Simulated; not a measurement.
Run report: SiN$_{3}$H$_{9}$O, nudged elastic band (part 2 of 2)

Continued. System: SiN$_{3}$H$_{9}$O. Method: RKS PBE0/6-31G*. It belongs to a series of runs on one base structure; here: band between the two ends.

Geometry of the input (Å):
```
Si -0.1887  0.2861  -0.0232
H  -0.5057  0.4044  1.4316
N  1.5132  0.3337  -0.2279
H  2.0085  -0.4424  0.2057
H  1.8648  0.5098  -1.1604
N  -0.8073  1.5172  -1.0706
H  -1.8061  1.5820  -1.2131
H  -0.3978  2.4412  -1.0144
N  -0.9220  -1.2638  -0.4100
H  -1.7835  -1.5005  0.0697
H  -1.0012  -1.5082  -1.3919
O  1.4493  -2.5068  0.7872
H  0.6005  -2.2938  0.3419
H  1.1972  -2.6455  1.7083
```

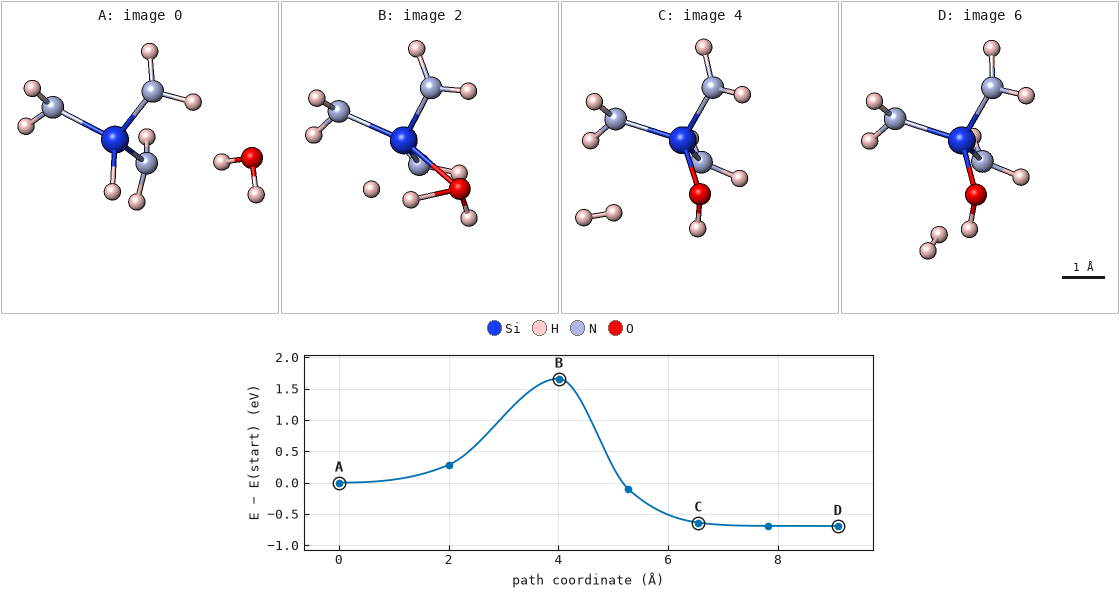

Figure 1. Images of the last band (counted from 0; ball-and-stick, seen at a tilt) above the energy along the path; the line is a cubic interpolation that uses the forces. The highest image is number 2, 1.658 eV above the start and 2.351 eV above the end (the climbing image); the end lies 0.692 eV below the start. The path is 9.09 Å long. The band converged in 30 iterations.

```
Total energy: -14530.36984609 eV, -533.9812428054 hartree
Atom 0 at     0.107246    -0.292158    -0.145885 Å, force     0.000382    -0.000836     0.000891 eV/Å
Atom 1 at    -0.168675     0.180415     1.526254 Å, force    -0.000708    -0.000401    -0.000197 eV/Å
Atom 2 at     1.721272     0.035043    -0.592442 Å, force     0.000816     0.000367     0.000055 eV/Å
Atom 3 at     2.473213    -0.599956    -0.376445 Å, force    -0.000133    -0.000187     0.000020 eV/Å
Atom 4 at     1.934112     0.715236    -1.305813 Å, force    -0.000208    -0.000070    -0.000114 eV/Å
Atom 5 at    -0.658488     1.189909    -0.692811 Å, force    -0.000167     0.000175    -0.000228 eV/Å
Atom 6 at    -1.660262     1.247441    -0.548496 Å, force    -0.000039     0.000097     0.000066 eV/Å
Atom 7 at    -0.240604     2.044755    -0.343276 Å, force     0.000007    -0.000030     0.000009 eV/Å
Atom 8 at    -1.064419    -1.399518    -0.781815 Å, force    -0.000137     0.000458     0.000085 eV/Å
Atom 9 at    -0.814158    -2.369800    -0.916306 Å, force     0.000092    -0.000021     0.000014 eV/Å
Atom 10 at    -1.600026    -1.061197    -1.571640 Å, force    -0.000011    -0.000200     0.000144 eV/Å
Atom 11 at     0.783893    -1.684179     1.025823 Å, force    -0.000673     0.000597    -0.000198 eV/Å
Atom 12 at     0.131062    -2.394219     1.122284 Å, force    -0.000027    -0.000239    -0.000137 eV/Å
Atom 13 at     0.277033    -0.698275     1.633567 Å, force     0.000804     0.000289    -0.000410 eV/Å
Dipole moment:    -0.131151    -0.159761    -0.137924 e Å
this run last wrote the band of iteration 30 to [file]
```

### The last band as extended XYZ (Å, eV, eV/Å)
```
14
Properties=species:S:1:pos:R:3:forces:R:3 image=0 energy=-14532.02818
Si   -0.1887    0.2861   -0.0232    0.0024   0.0113   0.0015
H    -0.5057    0.4044    1.4316   -0.0009  -0.0013  -0.0039
N     1.5132    0.3337   -0.2279    0.0012   0.0099   0.0139
H     2.0085   -0.4424    0.2057    0.0029  -0.0020  -0.0020
H     1.8648    0.5098   -1.1604   -0.0021  -0.0021  -0.0057
N    -0.8073    1.5172   -1.0706   -0.0006  -0.0065   0.0022
H    -1.8061    1.5820   -1.2131    0.0018   0.0008   0.0007
H    -0.3978    2.4412   -1.0144    0.0008  -0.0014  -0.0019
N    -0.9220   -1.2638   -0.4100   -0.0077  -0.0078  -0.0078
H    -1.7835   -1.5005    0.0697    0.0028   0.0027   0.0046
H    -1.0012   -1.5082   -1.3919   -0.0006   0.0005   0.0013
O     1.4493   -2.5068    0.7872   -0.0223   0.0003   0.0067
H     0.6005   -2.2938    0.3419    0.0117  -0.0049  -0.0105
H     1.1972   -2.6455    1.7083    0.0106   0.0004   0.0010
14
Properties=species:S:1:pos:R:3:forces:R:3 image=1 energy=-14531.74355
Si   -0.0743    0.0577   -0.1487   -0.0685   0.0685  -0.0259
H    -0.2791   -0.0353    1.3343   -0.0287  -0.0466  -0.0470
N     1.6041    0.2090   -0.4743   -0.0245   0.0400   0.0498
H     2.2140   -0.5445   -0.1811   -0.0533   0.0116   0.0556
H     1.8865    0.6093   -1.3588   -0.0010  -0.0306  -0.0172
N    -0.7741    1.4724   -0.8460   -0.0183   0.0648  -0.0479
H    -1.7800    1.5470   -0.7714   -0.0306   0.0613  -0.0642
H    -0.3402    2.3494   -0.5873   -0.0189   0.0781  -0.0654
N    -0.9101   -1.3279   -0.7903    0.0259   0.0230  -0.0057
H    -1.5144   -1.9168   -0.2386   -0.1437   0.1023   0.1685
H    -1.2438   -1.2782   -1.7447    0.0966  -0.0564  -0.0399
O     1.1820   -2.2160    1.3445    0.0780  -0.1214   0.0553
H     0.5348   -2.5066    0.6846    0.0966  -0.0115  -0.0701
H     0.7159   -1.5062    1.8106    0.0906  -0.1830   0.0539
14
Properties=species:S:1:pos:R:3:forces:R:3 image=2 energy=-14530.36982
Si    0.1072   -0.2922   -0.1459    0.0004  -0.0008   0.0009
H    -0.1687    0.1804    1.5263   -0.0007  -0.0004  -0.0002
N     1.7213    0.0350   -0.5924    0.0008   0.0004   0.0001
H     2.4732   -0.6000   -0.3764   -0.0001  -0.0002   0.0000
H     1.9341    0.7152   -1.3058   -0.0002  -0.0001  -0.0001
N    -0.6585    1.1899   -0.6928   -0.0002   0.0002  -0.0002
H    -1.6603    1.2474   -0.5485    0.0000   0.0001   0.0001
H    -0.2406    2.0448   -0.3433    0.0000   0.0000   0.0000
N    -1.0644   -1.3995   -0.7818   -0.0001   0.0005   0.0001
H    -0.8142   -2.3698   -0.9163    0.0001   0.0000   0.0000
H    -1.6000   -1.0612   -1.5716    0.0000  -0.0002   0.0001
O     0.7839   -1.6842    1.0258   -0.0007   0.0006  -0.0002
H     0.1311   -2.3942    1.1223    0.0000  -0.0002  -0.0001
H     0.2770   -0.6983    1.6336    0.0008   0.0003  -0.0004
14
Properties=species:S:1:pos:R:3:forces:R:3 image=3 energy=-14532.13216
Si    0.2057   -0.4990   -0.3600    0.0681  -0.1404  -0.1457
H    -0.2922    0.4267    2.1322   -0.0742   0.1617   0.4167
N     1.7806   -0.0541   -0.8328    0.0386  -0.0604  -0.1711
H     2.5727   -0.5715   -0.4872    0.0654   0.0143  -0.0886
H     2.0033    0.7256   -1.4266    0.0438   0.0076  -0.0873
N    -0.6159    1.0187   -0.4629    0.0290  -0.1128   0.1662
H    -1.6222    1.0958   -0.4230    0.0273  -0.0970   0.1019
H    -0.1678    1.8941   -0.2337    0.0538  -0.1007   0.0868
N    -1.0204   -1.4951   -1.0479    0.0223  -0.0609  -0.1788
H    -0.8666   -2.4895   -1.1174   -0.0439  -0.0762  -0.1406
H    -1.5981   -1.1443   -1.7960   -0.0077  -0.0459  -0.1470
O     0.7164   -1.5679    0.8527   -0.0420   0.0707  -0.1280
H     0.0396   -2.2072    1.1060   -0.0596   0.1216  -0.0198
H     0.0861   -0.2190    2.1295   -0.1209   0.3185   0.3352
14
Properties=species:S:1:pos:R:3:forces:R:3 image=4 energy=-14532.66576
Si    0.2076   -0.5291   -0.4831   -0.0102  -0.0102  -0.0047
H    -0.2664    0.4507    2.9610   -0.0062   0.0168   0.0913
N     1.7603   -0.1330   -1.0766    0.0073  -0.0057  -0.0277
H     2.5780   -0.6633   -0.8215    0.0038  -0.0151  -0.0250
H     1.9415    0.6205   -1.7187   -0.0081  -0.0125  -0.0406
N    -0.5996    0.9783   -0.3238   -0.0038  -0.0016   0.0001
H    -1.5874    1.0065   -0.1148    0.0016  -0.0172   0.0228
H    -0.1116    1.7635    0.0825    0.0060  -0.0168   0.0237
N    -0.9863   -1.4770   -1.3051    0.0085  -0.0106  -0.0282
H    -0.7886   -2.4476   -1.5078    0.0188  -0.0044  -0.0366
H    -1.4901   -1.0507   -2.0711    0.0200   0.0014  -0.0334
O     0.6247   -1.4970    0.8145   -0.0074   0.0174   0.0057
H    -0.1077   -2.0594    1.0928   -0.0182   0.0243   0.0093
H     0.0469   -0.0488    2.5046   -0.0119   0.0343   0.0432
14
Properties=species:S:1:pos:R:3:forces:R:3 image=5 energy=-14532.71820
Si    0.1482   -0.4553   -0.5683   -0.0004   0.0001  -0.0002
H     0.1205   -0.0199    3.7485    0.0009  -0.0008   0.0020
N     1.7295   -0.0650   -1.1090    0.0003   0.0006   0.0003
H     2.4875   -0.7116   -0.9477   -0.0002  -0.0003   0.0000
H     1.8699    0.4937   -1.9372   -0.0002  -0.0005  -0.0007
N    -0.6606    1.0543   -0.4431   -0.0002   0.0001  -0.0005
H    -1.6487    1.0793   -0.2339   -0.0003   0.0001  -0.0007
H    -0.1700    1.8263   -0.0138   -0.0003   0.0002  -0.0006
N    -0.9856   -1.4142   -1.4640    0.0002   0.0000  -0.0005
H    -0.7501   -2.3774   -1.6652    0.0004   0.0000  -0.0003
H    -1.4243   -0.9869   -2.2694    0.0004  -0.0002  -0.0007
O     0.4880   -1.3732    0.7835   -0.0004   0.0004   0.0001
H    -0.2834   -1.8683    1.0835   -0.0006   0.0007   0.0002
H     0.3002   -0.2682    3.0691    0.0006  -0.0002   0.0015
14
Properties=species:S:1:pos:R:3:forces:R:3 image=6 energy=-14532.72035
Si    0.0404   -0.3702   -0.5936   -0.0031  -0.0011   0.0004
H     0.7741   -0.5521    3.9876   -0.0013  -0.0021  -0.0084
N     1.6683   -0.0033   -0.9939    0.0090   0.0006  -0.0004
H     2.4057   -0.6345   -0.7165   -0.0041   0.0031  -0.0022
H     1.8925    0.5031   -1.8372   -0.0013  -0.0026   0.0036
N    -0.7752    1.1399   -0.6346   -0.0052   0.0088  -0.0003
H    -1.7795    1.1757   -0.5311    0.0025  -0.0037  -0.0010
H    -0.3276    1.9391   -0.2085    0.0018  -0.0015  -0.0009
N    -0.9973   -1.3838   -1.5430   -0.0034  -0.0051  -0.0055
H    -0.7446   -2.3564   -1.6607   -0.0018   0.0050  -0.0003
H    -1.3523   -1.0075   -2.4127    0.0038  -0.0022   0.0073
O     0.2436   -1.2106    0.8340    0.0028  -0.0014   0.0021
H    -0.5581   -1.6792    1.0940   -0.0015   0.0002  -0.0021
H     0.7313   -0.6467    3.2492    0.0017   0.0020   0.0079
```

### Key numbers

```csv
quantity,value
outcome,converged
"highest image above the start",1.658 eV
"highest image above the end",2.350 eV
wall time,2.9 min (CPU time 5.5 min)
peak memory,0.24 GiB
```

### Remarks

Whether the highest image is a saddle point, and of what order, was not checked.

Hardware: 2 threads of AMD EPYC 9R45 (Zen 5). The host was shared, and the program was a development build.
